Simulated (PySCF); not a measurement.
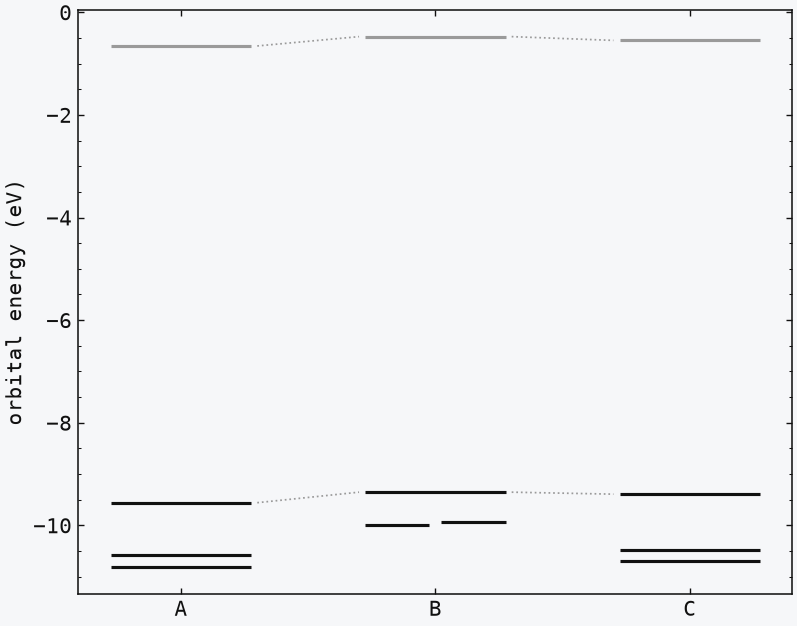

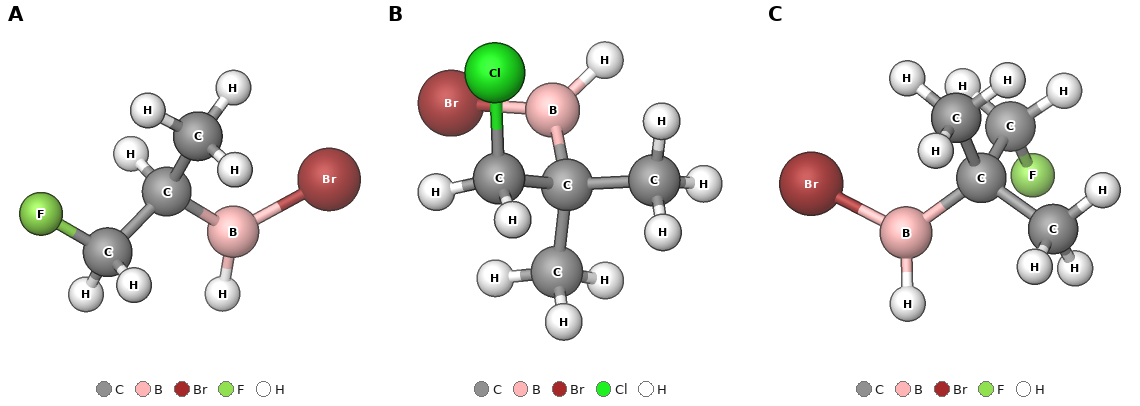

Related molecules: A is C₃H₇BBrF, SMILES C[C@@H](BBr)CF; B is C₄H₉BBrCl, SMILES CC(C)(BBr)CCl; C is C₄H₉BBrF, SMILES CC(C)(BBr)CF. Frontier orbital energies, CAM-B3LYP/def2-SVPD, PySCF 2.14.0, at a GFN2-xTB geometry (no frequency check); drawn are at most three filled levels and, in grey, the LUMO with any level within 0.03 eV of it; dotted lines join the HOMOs and the LUMOs.

Q: What does the change do to the frontier levels?

A: From A to B the HOMO rises by 0.21 eV and the LUMO rises by 0.18 eV, so the separation goes from 8.90 to 8.88 eV. From A to C the HOMO rises by 0.17 eV and the LUMO rises by 0.11 eV, so the separation goes from 8.90 to 8.84 eV.

Caveats, for all or some of the runs: one conformer of a flexible molecule; spin-orbit coupling is left out, and with Br it can shift these levels and split any degenerate set; the tight-binding geometry is rougher than a DFT one and adds to the error.

Time and hardware: 3 timed runs behind this (TDDFT CAM-B3LYP/def2-SVPD; inputs of 13 to 16 atoms) took 46 to 93 s of wall time each, on one thread of Arm Neoverse V1. The hosts were shared, so the times are rough.
